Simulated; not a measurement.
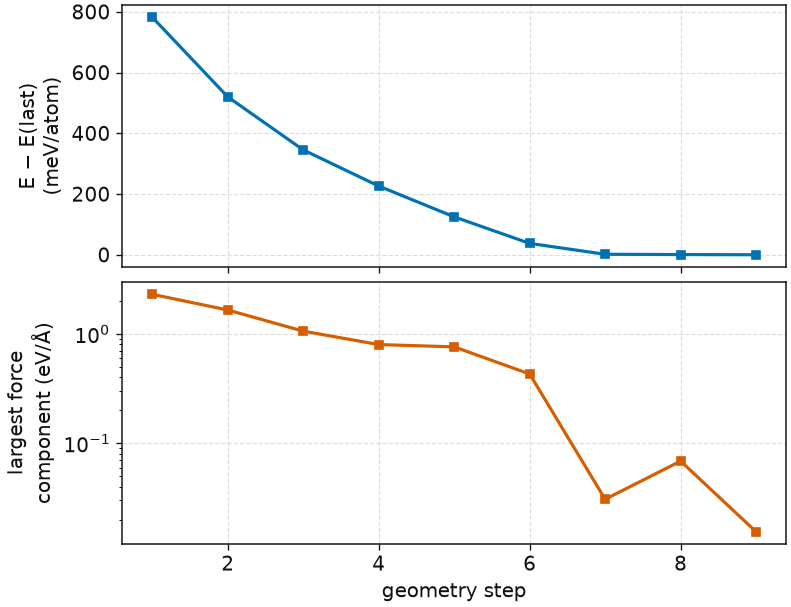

History of a geometry optimisation. The volume is held, while cell shape and atoms may move. A closing SCF on a freshly chosen basis isn't drawn.

The run: AcN$_{2}$ (R-3m, 3 atoms in the cell), by DFT PBEsol, scalar-relativistic, plane waves, PAW; cutoff 600 eV, 6×6×6 k-mesh, Gaussian smearing of 0.05 eV.

### How did it end, and what did it gain?

The optimisation met its thresholds at geometry 9, counting the start as the first. The energy fell by about 780 meV/atom from the first step to the last. The largest force component goes from about 2.3 eV/Å at the start to 0.016 eV/Å at the end. The cell changes shape at fixed volume (not drawn): a, b and c change by −2 %, −2 % and −2 %.

### By which step was nine tenths of the energy gained?

By step 6 of 9.

The PBEsol fixed-volume relaxation behind this (3 atoms in its input) took 2.3 min (wall time) on 4 threads (processor not recorded). The program was a development build.
